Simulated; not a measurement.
# Sc2Nb: one candidate structure

Aim: relax Sc2Nb from this start, MoSi2 (C11b) type (I4/mmm, No. 139), and see where it ends.

Computed with an electronic-structure code (DFT PBE, scalar-relativistic, plane waves, PAW, unless a step's input says otherwise).

## 1. Starting point

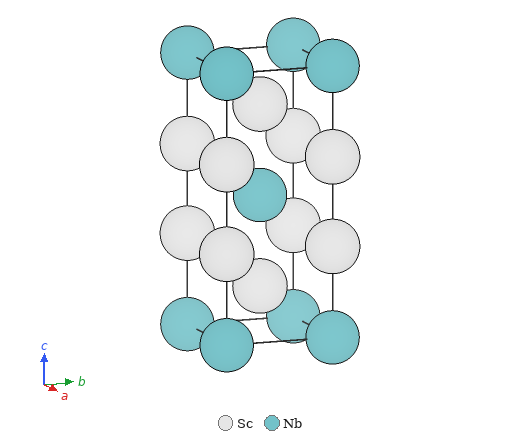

The starting structure, seen slightly off an axis (scandium white, niobium teal). Atoms on the faces are drawn again on the opposite ones. The cell drawn here is the conventional one.

Structure file:

```cif
data_structure
_symmetry_space_group_name_H-M 'I4/mmm'
_symmetry_Int_Tables_number 139
_cell_length_a 3.4990
_cell_length_b 3.4990
_cell_length_c 8.5836
_cell_angle_alpha 90.000
_cell_angle_beta 90.000
_cell_angle_gamma 90.000
_cell_volume 105.09
loop_
_atom_site_label
_atom_site_type_symbol
_atom_site_symmetry_multiplicity
_atom_site_Wyckoff_symbol
_atom_site_fract_x
_atom_site_fract_y
_atom_site_fract_z
_atom_site_occupancy
Sc1 Sc 4 e 0.50000 0.50000 0.16500 1
Nb1 Nb 2 a 0.00000 0.00000 0.00000 1
```

## 2. Probe: one point at the start

input.yaml

```yaml
crystal:
  lattice:
    - [-1.7495185786, 1.7495185786, 4.2917877631]
    - [1.7495185786, -1.7495185786, 4.2917877631]
    - [1.7495185786, 1.7495185786, -4.2917877631]
  atoms:
    - { symbol: Sc, position: [0.665, 0.665, 0.0] }
    - { symbol: Sc, position: [0.335, 0.335, 0.0] }
    - { symbol: Nb, position: [0.0, 0.0, 0.0] }
basis:
  ecutwfc: 420
kpoints:
  mp_grid: { grid: [8, 8, 8] }
hamiltonian:
  xc: pbe
scf:
  occupations: { method: gaussian, width: 0.1 }
  lower_state_search: "off"
output:
  forces: true
  stress: true
  eigenvalues: true
```

Started as:

```
$ dft run input.yaml --threads 1 --pin off --max-ram 2560MiB --backend cpu --events-out ev --progress --plain --runs-dir out
```

Standard output (excerpt; [...] marks lines left out):

```text
[...]
SCF converged after 6 iterations
Free energy (F): -8822.551334 eV
[...]
E sigma→0 (E₀):  -8822.544719 eV
Entropy (-TS):   -0.013229 eV (-4.410 meV/atom)
Fermi energy:    15.259960 eV
[...]
--- Forces (eV/Å), atoms counted from 1 ---
  atom   1  Sc     0.00000000     0.00000000    -0.12396311
  atom   2  Sc     0.00000000    -0.00000000     0.12396311
  atom   3  Nb     0.00000000     0.00000000     0.00000000
[...]
--- Stress (GPa, compression-positive) ---
       19.714204       0.000000       0.000000
        0.000000      19.714204       0.000000
       -0.000000      -0.000000      24.458674
  P = ⅓ Tr σ = 21.2957 GPa (212.957 kbar)
--- Band table (eV; the first three rows and the last of 59) ---
  k-point 0: bands = ["-38.6527", "-33.2281", "-32.9956", "-14.9226", "-14.7711", "-14.7711", "-12.2256", "-11.9741", "-11.9741", "-11.5664", "-11.5664", "-11.5133", "9.6586", "13.3467", "14.1013", "14.5287", "15.1234", "15.4729", "16.4048", "16.4048", "17.5302", "17.5302"]
[...]
```

Run time: 2.7 s. Hardware: 1 thread of Arm Neoverse V2, shared host; peak memory 0.35 GiB.

From the probe: pressure 21.3 GPa, largest force 0.12 eV/Å, gap on this mesh none (metal). With stress or forces this large, a rough relaxation on a coarse mesh goes ahead of the careful one.

(Part 1 of 3 ends here.)
